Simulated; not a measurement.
Molecular dynamics, with input and output: CH$_{6}$FNSi (part 1 of 5)

CH$_{6}$FNSi, computed with RKS BLYP/def2-SVP.

It belongs to a series of runs on one base structure; here: dynamics from the highest image of the converged band. Figures and captions count atoms from 1; the log counts them from 0 in places.

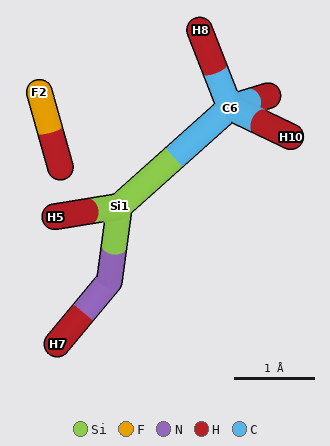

The structure as given in the input (stick view, seen at a tilt; atoms are numbered from 1 in the order of the input). Bond lengths as drawn: C–H 1.11 Å, C–Si 1.87 Å, F–H 1.00 Å, H–N 1.03 Å, H–Si 1.51 Å and N–Si 1.65 Å.

Results in brief

- outcome: finished
- mean temperature over the second half: 75 K
- trajectory: 200 steps, 100 fs
- ensemble: nve
- temperature in the input: 100.0 K
- time step: 0.5 fs
- potential energy (last step): −13210.5401 eV
- mean-field energy (last step): −13210.5401 eV
- largest force (length of the vector) (last step): 1.114 eV/Å
- hardware: 2 threads of Intel Xeon (Granite Rapids), 16 GiB of memory available, shared host
- wall time: 2.4 min (CPU time 4.6 min)
- peak memory: 0.14 GiB

Notes

So short a trajectory is not equilibrated.

The input
```yaml
crystal:
  periodic: [false, false, false]
  atoms:
    - { symbol: Si, position_ang: [-0.348307, 0.623825, -0.057719] }
    - { symbol: F, position_ang: [1.964921, 0.007416, -0.625987] }
    - { symbol: "N", position_ang: [-0.349865, 0.316277, -1.673934] }
    - { symbol: H, position_ang: [1.262777, -0.010999, -1.340988] }
    - { symbol: H, position_ang: [-0.499883, 1.973889, 0.593338] }
    - { symbol: C, position_ang: [-0.371871, -0.784989, 1.168396] }
    - { symbol: H, position_ang: [-0.512388, 1.093958, -2.327466] }
    - { symbol: H, position_ang: [0.362586, -0.613063, 1.980943] }
    - { symbol: H, position_ang: [-0.130173, -1.733374, 0.651975] }
    - { symbol: H, position_ang: [-1.377899, -0.87274, 1.631643] }
basis:
  gaussian: { orbitals: def2-SVP }
hamiltonian:
  xc: blyp
md:
  timestep: 0.5
  n_steps: 200
  ensemble: nve
  temperature: 100.0
  initial_velocities: maxwell_boltzmann
  seed: 8219
```

Run as:
```bash
dft run input.yaml --threads 2 --pin off --max-ram 3072MiB --backend cpu --events-out ev --progress --plain --runs-dir out
```

What the program printed
```
Engine: dft, x86_64-unknown-linux-gnu
Functional definition: BLYP
  parameter beta = 0.0042
  parameter a = 0.04918
  parameter b = 0.132
  parameter c = 0.2533
  parameter d = 0.349
  exchange = b88_x(beta = beta)
  correlation = lyp_c(a = a, b = b, c = c, d = d)
1022 factors; their error is unknown
mean field evaluation 1: about -13192.8720 eV, gradient 9.0e1 eV
mean field evaluation 2: about -13106.9707 eV, gradient 1.7e2 eV
mean field evaluation 4: about -13209.8009 eV, gradient 2.0e1 eV
mean field evaluation 8: about -13210.6248 eV, gradient 1.3e-1 eV
mean field evaluation 16: about -13210.5635 eV, gradient 8.2e-4 eV
mean field -13210.56350773 eV, -485.4792544676 hartree, gradient 4.6e-5 eV, S^2 0.000000; 0 other end points of the search recorded, 0 dependent functions left out
the calculation of the forces begins
reference -13210.56382221 eV, -485.4792660244 hartree; 21, 21 occupied and 69, 69 virtual orbitals, 1022 factors
md step     0: t =     0.00 fs  T =   100.0 K  F+E_penalty+E_count = -13210.56350773 eV  E_kin = 0.103408 eV  conserved = -13210.46009973 eV  (28 SCF iters)
these checks for a lower state are left out or cut short: starts, cluster_reference, orbital_swaps, neighbouring_geometries, increment
1022 factors; their error is unknown
mean field -13210.56216251 eV, -485.4792050317 hartree, gradient 1.3e-5 eV, S^2 0.000000; 0 other end points of the search recorded, 0 dependent functions left out
the calculation of the forces begins
reference -13210.56247716 eV, -485.4792165947 hartree; 21, 21 occupied and 69, 69 virtual orbitals, 1022 factors
md step     1: t =     0.50 fs  T =    98.7 K  F+E_penalty+E_count = -13210.56216251 eV  E_kin = 0.102084 eV  conserved = -13210.46007844 eV  (32 SCF iters)
[... from here on the SCF iterations and repeated set-up lines of each step are left out, up to the last step ...]
md step     2: t =     1.00 fs  T =    95.3 K  F+E_penalty+E_count = -13210.55857520 eV  E_kin = 0.098546 eV  conserved = -13210.46002888 eV  (31 SCF iters)
md step     3: t =     1.50 fs  T =    90.5 K  F+E_penalty+E_count = -13210.55350986 eV  E_kin = 0.093543 eV  conserved = -13210.45996681 eV  (32 SCF iters)
md step     4: t =     2.00 fs  T =    85.1 K  F+E_penalty+E_count = -13210.54793290 eV  E_kin = 0.088024 eV  conserved = -13210.45990938 eV  (32 SCF iters)
md step     5: t =     2.50 fs  T =    80.1 K  F+E_penalty+E_count = -13210.54274414 eV  E_kin = 0.082873 eV  conserved = -13210.45987099 eV  (31 SCF iters)
md step     6: t =     3.00 fs  T =    76.1 K  F+E_penalty+E_count = -13210.53855012 eV  E_kin = 0.078691 eV  conserved = -13210.45985923 eV  (32 SCF iters)
md step     7: t =     3.50 fs  T =    73.2 K  F+E_penalty+E_count = -13210.53554058 eV  E_kin = 0.075667 eV  conserved = -13210.45987386 eV  (32 SCF iters)
md step     8: t =     4.00 fs  T =    71.2 K  F+E_penalty+E_count = -13210.53349178 eV  E_kin = 0.073585 eV  conserved = -13210.45990713 eV  (31 SCF iters)
md step     9: t =     4.50 fs  T =    69.6 K  F+E_penalty+E_count = -13210.53188678 eV  E_kin = 0.071940 eV  conserved = -13210.45994668 eV  (31 SCF iters)
md step    10: t =     5.00 fs  T =    67.8 K  F+E_penalty+E_count = -13210.53011048 eV  E_kin = 0.070131 eV  conserved = -13210.45997899 eV  (31 SCF iters)
md step    11: t =     5.50 fs  T =    65.4 K  F+E_penalty+E_count = -13210.52766299 eV  E_kin = 0.067670 eV  conserved = -13210.45999301 eV  (32 SCF iters)
md step    12: t =     6.00 fs  T =    62.2 K  F+E_penalty+E_count = -13210.52433328 eV  E_kin = 0.064350 eV  conserved = -13210.45998326 eV  (31 SCF iters)
md step    13: t =     6.50 fs  T =    58.3 K  F+E_penalty+E_count = -13210.52028401 eV  E_kin = 0.060332 eV  conserved = -13210.45995171 eV  (32 SCF iters)
md step    14: t =     7.00 fs  T =    54.3 K  F+E_penalty+E_count = -13210.51601760 eV  E_kin = 0.056110 eV  conserved = -13210.45990802 eV  (31 SCF iters)
md step    15: t =     7.50 fs  T =    50.6 K  F+E_penalty+E_count = -13210.51222308 eV  E_kin = 0.052356 eV  conserved = -13210.45986695 eV  (31 SCF iters)
md step    16: t =     8.00 fs  T =    48.1 K  F+E_penalty+E_count = -13210.50954386 eV  E_kin = 0.049700 eV  conserved = -13210.45984355 eV  (24 SCF iters)
md step    17: t =     8.50 fs  T =    46.9 K  F+E_penalty+E_count = -13210.50834397 eV  E_kin = 0.048497 eV  conserved = -13210.45984663 eV  (24 SCF iters)
md step    18: t =     9.00 fs  T =    47.1 K  F+E_penalty+E_count = -13210.50856772 eV  E_kin = 0.048691 eV  conserved = -13210.45987648 eV  (28 SCF iters)
md step    19: t =     9.50 fs  T =    48.2 K  F+E_penalty+E_count = -13210.50974926 eV  E_kin = 0.049828 eV  conserved = -13210.45992172 eV  (32 SCF iters)
md step    20: t =    10.00 fs  T =    49.5 K  F+E_penalty+E_count = -13210.51118280 eV  E_kin = 0.051217 eV  conserved = -13210.45996575 eV  (33 SCF iters)
md step    21: t =    10.50 fs  T =    50.5 K  F+E_penalty+E_count = -13210.51217865 eV  E_kin = 0.052186 eV  conserved = -13210.45999310 eV  (32 SCF iters)
md step    22: t =    11.00 fs  T =    50.6 K  F+E_penalty+E_count = -13210.51230534 eV  E_kin = 0.052310 eV  conserved = -13210.45999492 eV  (32 SCF iters)
md step    23: t =    11.50 fs  T =    49.9 K  F+E_penalty+E_count = -13210.51152842 eV  E_kin = 0.051557 eV  conserved = -13210.45997179 eV  (33 SCF iters)
md step    24: t =    12.00 fs  T =    48.6 K  F+E_penalty+E_count = -13210.51020360 eV  E_kin = 0.050271 eV  conserved = -13210.45993279 eV  (32 SCF iters)
md step    25: t =    12.50 fs  T =    47.4 K  F+E_penalty+E_count = -13210.50893778 eV  E_kin = 0.049046 eV  conserved = -13210.45989164 eV  (33 SCF iters)
md step    26: t =    13.00 fs  T =    46.9 K  F+E_penalty+E_count = -13210.50837432 eV  E_kin = 0.048512 eV  conserved = -13210.45986222 eV  (33 SCF iters)
md step    27: t =    13.50 fs  T =    47.5 K  F+E_penalty+E_count = -13210.50897445 eV  E_kin = 0.049120 eV  conserved = -13210.45985436 eV  (31 SCF iters)
md step    28: t =    14.00 fs  T =    49.3 K  F+E_penalty+E_count = -13210.51086170 eV  E_kin = 0.050991 eV  conserved = -13210.45987117 eV  (33 SCF iters)
md step    29: t =    14.50 fs  T =    52.1 K  F+E_penalty+E_count = -13210.51377096 eV  E_kin = 0.053862 eV  conserved = -13210.45990863 eV  (32 SCF iters)
md step    30: t =    15.00 fs  T =    55.3 K  F+E_penalty+E_count = -13210.51711124 eV  E_kin = 0.057154 eV  conserved = -13210.45995697 eV  (32 SCF iters)
md step    31: t =    15.50 fs  T =    58.1 K  F+E_penalty+E_count = -13210.52011982 eV  E_kin = 0.060116 eV  conserved = -13210.46000347 eV  (32 SCF iters)
md step    32: t =    16.00 fs  T =    60.0 K  F+E_penalty+E_count = -13210.52206575 eV  E_kin = 0.062030 eV  conserved = -13210.46003582 eV  (32 SCF iters)
md step    33: t =    16.50 fs  T =    60.3 K  F+E_penalty+E_count = -13210.52245007 eV  E_kin = 0.062407 eV  conserved = -13210.46004347 eV  (32 SCF iters)
md step    34: t =    17.00 fs  T =    59.1 K  F+E_penalty+E_count = -13210.52116032 eV  E_kin = 0.061137 eV  conserved = -13210.46002304 eV  (32 SCF iters)
md step    35: t =    17.50 fs  T =    56.6 K  F+E_penalty+E_count = -13210.51852724 eV  E_kin = 0.058549 eV  conserved = -13210.45997824 eV  (33 SCF iters)
md step    36: t =    18.00 fs  T =    53.5 K  F+E_penalty+E_count = -13210.51526278 eV  E_kin = 0.055342 eV  conserved = -13210.45992073 eV  (28 SCF iters)
md step    37: t =    18.50 fs  T =    50.7 K  F+E_penalty+E_count = -13210.51227419 eV  E_kin = 0.052407 eV  conserved = -13210.45986758 eV  (32 SCF iters)
md step    38: t =    19.00 fs  T =    48.9 K  F+E_penalty+E_count = -13210.51039569 eV  E_kin = 0.050560 eV  conserved = -13210.45983599 eV  (32 SCF iters)
md step    39: t =    19.50 fs  T =    48.6 K  F+E_penalty+E_count = -13210.51012125 eV  E_kin = 0.050285 eV  conserved = -13210.45983674 eV  (32 SCF iters)
md step    40: t =    20.00 fs  T =    49.9 K  F+E_penalty+E_count = -13210.51143945 eV  E_kin = 0.051570 eV  conserved = -13210.45986930 eV  (33 SCF iters)
md step    41: t =    20.50 fs  T =    52.1 K  F+E_penalty+E_count = -13210.51384241 eV  E_kin = 0.053921 eV  conserved = -13210.45992174 eV  (33 SCF iters)
md step    42: t =    21.00 fs  T =    54.7 K  F+E_penalty+E_count = -13210.51651027 eV  E_kin = 0.056535 eV  conserved = -13210.45997559 eV  (33 SCF iters)
md step    43: t =    21.50 fs  T =    56.7 K  F+E_penalty+E_count = -13210.51859779 eV  E_kin = 0.058585 eV  conserved = -13210.46001310 eV  (32 SCF iters)
md step    44: t =    22.00 fs  T =    57.5 K  F+E_penalty+E_count = -13210.51951082 eV  E_kin = 0.059487 eV  conserved = -13210.46002371 eV  (32 SCF iters)
md step    45: t =    22.50 fs  T =    57.1 K  F+E_penalty+E_count = -13210.51907372 eV  E_kin = 0.059067 eV  conserved = -13210.46000672 eV  (32 SCF iters)
md step    46: t =    23.00 fs  T =    55.7 K  F+E_penalty+E_count = -13210.51754170 eV  E_kin = 0.057571 eV  conserved = -13210.45997077 eV  (32 SCF iters)
md step    47: t =    23.50 fs  T =    53.7 K  F+E_penalty+E_count = -13210.51547106 eV  E_kin = 0.055542 eV  conserved = -13210.45992947 eV  (32 SCF iters)
md step    48: t =    24.00 fs  T =    51.8 K  F+E_penalty+E_count = -13210.51350789 eV  E_kin = 0.053612 eV  conserved = -13210.45989587 eV  (32 SCF iters)
md step    49: t =    24.50 fs  T =    50.6 K  F+E_penalty+E_count = -13210.51217647 eV  E_kin = 0.052296 eV  conserved = -13210.45988033 eV  (31 SCF iters)
md step    50: t =    25.00 fs  T =    50.1 K  F+E_penalty+E_count = -13210.51172700 eV  E_kin = 0.051842 eV  conserved = -13210.45988521 eV  (32 SCF iters)
md step    51: t =    25.50 fs  T =    50.5 K  F+E_penalty+E_count = -13210.51209001 eV  E_kin = 0.052183 eV  conserved = -13210.45990689 eV  (33 SCF iters)
md step    52: t =    26.00 fs  T =    51.2 K  F+E_penalty+E_count = -13210.51293037 eV  E_kin = 0.052993 eV  conserved = -13210.45993722 eV  (32 SCF iters)
md step    53: t =    26.50 fs  T =    52.0 K  F+E_penalty+E_count = -13210.51377511 eV  E_kin = 0.053809 eV  conserved = -13210.45996620 eV  (32 SCF iters)
md step    54: t =    27.00 fs  T =    52.4 K  F+E_penalty+E_count = -13210.51417258 eV  E_kin = 0.054188 eV  conserved = -13210.45998448 eV  (29 SCF iters)
md step    55: t =    27.50 fs  T =    52.1 K  F+E_penalty+E_count = -13210.51384151 eV  E_kin = 0.053856 eV  conserved = -13210.45998557 eV  (33 SCF iters)
md step    56: t =    28.00 fs  T =    51.1 K  F+E_penalty+E_count = -13210.51277344 eV  E_kin = 0.052806 eV  conserved = -13210.45996767 eV  (33 SCF iters)
md step    57: t =    28.50 fs  T =    49.6 K  F+E_penalty+E_count = -13210.51125880 eV  E_kin = 0.051324 eV  conserved = -13210.45993501 eV  (32 SCF iters)
md step    58: t =    29.00 fs  T =    48.3 K  F+E_penalty+E_count = -13210.50981721 eV  E_kin = 0.049920 eV  conserved = -13210.45989769 eV  (32 SCF iters)
md step    59: t =    29.50 fs  T =    47.5 K  F+E_penalty+E_count = -13210.50903569 eV  E_kin = 0.049166 eV  conserved = -13210.45986940 eV  (33 SCF iters)
md step    60: t =    30.00 fs  T =    47.9 K  F+E_penalty+E_count = -13210.50935374 eV  E_kin = 0.049491 eV  conserved = -13210.45986277 eV  (32 SCF iters)
md step    61: t =    30.50 fs  T =    49.3 K  F+E_penalty+E_count = -13210.51086969 eV  E_kin = 0.050986 eV  conserved = -13210.45988357 eV  (33 SCF iters)
md step    62: t =    31.00 fs  T =    51.6 K  F+E_penalty+E_count = -13210.51325376 eV  E_kin = 0.053326 eV  conserved = -13210.45992728 eV  (33 SCF iters)
md step    63: t =    31.50 fs  T =    54.0 K  F+E_penalty+E_count = -13210.51581963 eV  E_kin = 0.055840 eV  conserved = -13210.45998000 eV  (32 SCF iters)
md step    64: t =    32.00 fs  T =    55.8 K  F+E_penalty+E_count = -13210.51774169 eV  E_kin = 0.057718 eV  conserved = -13210.46002401 eV  (32 SCF iters)
md step    65: t =    32.50 fs  T =    56.4 K  F+E_penalty+E_count = -13210.51833555 eV  E_kin = 0.058293 eV  conserved = -13210.46004302 eV  (33 SCF iters)
md step    66: t =    33.00 fs  T =    55.4 K  F+E_penalty+E_count = -13210.51729904 eV  E_kin = 0.057268 eV  conserved = -13210.46003095 eV  (33 SCF iters)
md step    67: t =    33.50 fs  T =    53.0 K  F+E_penalty+E_count = -13210.51481415 eV  E_kin = 0.054822 eV  conserved = -13210.45999195 eV  (33 SCF iters)
md step    68: t =    34.00 fs  T =    49.8 K  F+E_penalty+E_count = -13210.51148441 eV  E_kin = 0.051545 eV  conserved = -13210.45993901 eV  (32 SCF iters)
md step    69: t =    34.50 fs  T =    46.7 K  F+E_penalty+E_count = -13210.50813500 eV  E_kin = 0.048246 eV  conserved = -13210.45988872 eV  (32 SCF iters)
md step    70: t =    35.00 fs  T =    44.2 K  F+E_penalty+E_count = -13210.50555412 eV  E_kin = 0.045699 eV  conserved = -13210.45985556 eV  (32 SCF iters)
md step    71: t =    35.50 fs  T =    43.0 K  F+E_penalty+E_count = -13210.50426454 eV  E_kin = 0.044417 eV  conserved = -13210.45984767 eV  (33 SCF iters)
md step    72: t =    36.00 fs  T =    43.1 K  F+E_penalty+E_count = -13210.50439363 eV  E_kin = 0.044529 eV  conserved = -13210.45986508 eV  (28 SCF iters)
md step    73: t =    36.50 fs  T =    44.3 K  F+E_penalty+E_count = -13210.50566871 eV  E_kin = 0.045768 eV  conserved = -13210.45990104 eV  (33 SCF iters)
md step    74: t =    37.00 fs  T =    46.0 K  F+E_penalty+E_count = -13210.50752227 eV  E_kin = 0.047578 eV  conserved = -13210.45994460 eV  (33 SCF iters)
md step    75: t =    37.50 fs  T =    47.7 K  F+E_penalty+E_count = -13210.50926502 eV  E_kin = 0.049281 eV  conserved = -13210.45998376 eV  (31 SCF iters)
md step    76: t =    38.00 fs  T =    48.6 K  F+E_penalty+E_count = -13210.51027763 eV  E_kin = 0.050269 eV  conserved = -13210.46000816 eV  (32 SCF iters)
md step    77: t =    38.50 fs  T =    48.5 K  F+E_penalty+E_count = -13210.51017666 eV  E_kin = 0.050166 eV  conserved = -13210.46001102 eV  (31 SCF iters)
md step    78: t =    39.00 fs  T =    47.3 K  F+E_penalty+E_count = -13210.50891993 eV  E_kin = 0.048929 eV  conserved = -13210.45999135 eV  (31 SCF iters)
md step    79: t =    39.50 fs  T =    45.3 K  F+E_penalty+E_count = -13210.50682238 eV  E_kin = 0.046868 eV  conserved = -13210.45995428 eV  (32 SCF iters)
md step    80: t =    40.00 fs  T =    43.1 K  F+E_penalty+E_count = -13210.50447021 eV  E_kin = 0.044560 eV  conserved = -13210.45991042 eV  (32 SCF iters)
md step    81: t =    40.50 fs  T =    41.3 K  F+E_penalty+E_count = -13210.50254648 eV  E_kin = 0.042672 eV  conserved = -13210.45987489 eV  (33 SCF iters)
md step    82: t =    41.00 fs  T =    40.4 K  F+E_penalty+E_count = -13210.50160782 eV  E_kin = 0.041749 eV  conserved = -13210.45985929 eV  (32 SCF iters)
md step    83: t =    41.50 fs  T =    40.6 K  F+E_penalty+E_count = -13210.50189927 eV  E_kin = 0.042030 eV  conserved = -13210.45986878 eV  (31 SCF iters)
md step    84: t =    42.00 fs  T =    41.9 K  F+E_penalty+E_count = -13210.50327700 eV  E_kin = 0.043378 eV  conserved = -13210.45989850 eV  (31 SCF iters)
md step    85: t =    42.50 fs  T =    43.9 K  F+E_penalty+E_count = -13210.50528209 eV  E_kin = 0.045346 eV  conserved = -13210.45993563 eV  (32 SCF iters)
md step    86: t =    43.00 fs  T =    45.8 K  F+E_penalty+E_count = -13210.50733778 eV  E_kin = 0.047373 eV  conserved = -13210.45996511 eV  (32 SCF iters)
md step    87: t =    43.50 fs  T =    47.4 K  F+E_penalty+E_count = -13210.50898502 eV  E_kin = 0.049010 eV  conserved = -13210.45997545 eV  (32 SCF iters)
md step    88: t =    44.00 fs  T =    48.4 K  F+E_penalty+E_count = -13210.51005733 eV  E_kin = 0.050093 eV  conserved = -13210.45996417 eV  (33 SCF iters)
md step    89: t =    44.50 fs  T =    49.1 K  F+E_penalty+E_count = -13210.51072123 eV  E_kin = 0.050783 eV  conserved = -13210.45993800 eV  (33 SCF iters)
md step    90: t =    45.00 fs  T =    49.8 K  F+E_penalty+E_count = -13210.51137431 eV  E_kin = 0.051465 eV  conserved = -13210.45990946 eV  (29 SCF iters)
md step    91: t =    45.50 fs  T =    50.8 K  F+E_penalty+E_count = -13210.51245275 eV  E_kin = 0.052561 eV  conserved = -13210.45989138 eV  (32 SCF iters)
md step    92: t =    46.00 fs  T =    52.6 K  F+E_penalty+E_count = -13210.51423339 eV  E_kin = 0.054342 eV  conserved = -13210.45989175 eV  (32 SCF iters)
md step    93: t =    46.50 fs  T =    54.9 K  F+E_penalty+E_count = -13210.51670933 eV  E_kin = 0.056799 eV  conserved = -13210.45991081 eV  (32 SCF iters)
md step    94: t =    47.00 fs  T =    57.7 K  F+E_penalty+E_count = -13210.51958073 eV  E_kin = 0.059638 eV  conserved = -13210.45994243 eV  (32 SCF iters)
md step    95: t =    47.50 fs  T =    60.3 K  F+E_penalty+E_count = -13210.52234992 eV  E_kin = 0.062373 eV  conserved = -13210.45997721 eV  (32 SCF iters)
md step    96: t =    48.00 fs  T =    62.3 K  F+E_penalty+E_count = -13210.52447391 eV  E_kin = 0.064470 eV  conserved = -13210.46000417 eV  (31 SCF iters)
md step    97: t =    48.50 fs  T =    63.4 K  F+E_penalty+E_count = -13210.52552568 eV  E_kin = 0.065509 eV  conserved = -13210.46001642 eV  (31 SCF iters)
md step    98: t =    49.00 fs  T =    63.1 K  F+E_penalty+E_count = -13210.52531131 eV  E_kin = 0.065301 eV  conserved = -13210.46001042 eV  (32 SCF iters)
md step    99: t =    49.50 fs  T =    61.8 K  F+E_penalty+E_count = -13210.52392785 eV  E_kin = 0.063941 eV  conserved = -13210.45998686 eV  (32 SCF iters)
md step   100: t =    50.00 fs  T =    59.8 K  F+E_penalty+E_count = -13210.52175234 eV  E_kin = 0.061802 eV  conserved = -13210.45995050 eV  (32 SCF iters)
md step   101: t =    50.50 fs  T =    57.5 K  F+E_penalty+E_count = -13210.51936430 eV  E_kin = 0.059455 eV  conserved = -13210.45990973 eV  (32 SCF iters)
md step   102: t =    51.00 fs  T =    55.6 K  F+E_penalty+E_count = -13210.51741064 eV  E_kin = 0.057535 eV  conserved = -13210.45987518 eV  (33 SCF iters)
md step   103: t =    51.50 fs  T =    54.7 K  F+E_penalty+E_count = -13210.51643599 eV  E_kin = 0.056579 eV  conserved = -13210.45985727 eV  (33 SCF iters)
md step   104: t =    52.00 fs  T =    55.0 K  F+E_penalty+E_count = -13210.51671974 eV  E_kin = 0.056857 eV  conserved = -13210.45986261 eV  (33 SCF iters)
md step   105: t =    52.50 fs  T =    56.4 K  F+E_penalty+E_count = -13210.51817645 eV  E_kin = 0.058286 eV  conserved = -13210.45989060 eV  (33 SCF iters)
md step   106: t =    53.00 fs  T =    58.4 K  F+E_penalty+E_count = -13210.52036822 eV  E_kin = 0.060436 eV  conserved = -13210.45993261 eV  (33 SCF iters)
md step   107: t =    53.50 fs  T =    60.6 K  F+E_penalty+E_count = -13210.52264114 eV  E_kin = 0.062667 eV  conserved = -13210.45997445 eV  (32 SCF iters)
md step   108: t =    54.00 fs  T =    62.2 K  F+E_penalty+E_count = -13210.52434525 eV  E_kin = 0.064343 eV  conserved = -13210.46000183 eV  (29 SCF iters)
md step   109: t =    54.50 fs  T =    62.9 K  F+E_penalty+E_count = -13210.52505561 eV  E_kin = 0.065050 eV  conserved = -13210.46000597 eV  (32 SCF iters)
md step   110: t =    55.00 fs  T =    62.6 K  F+E_penalty+E_count = -13210.52470748 eV  E_kin = 0.064720 eV  conserved = -13210.45998706 eV  (33 SCF iters)
```
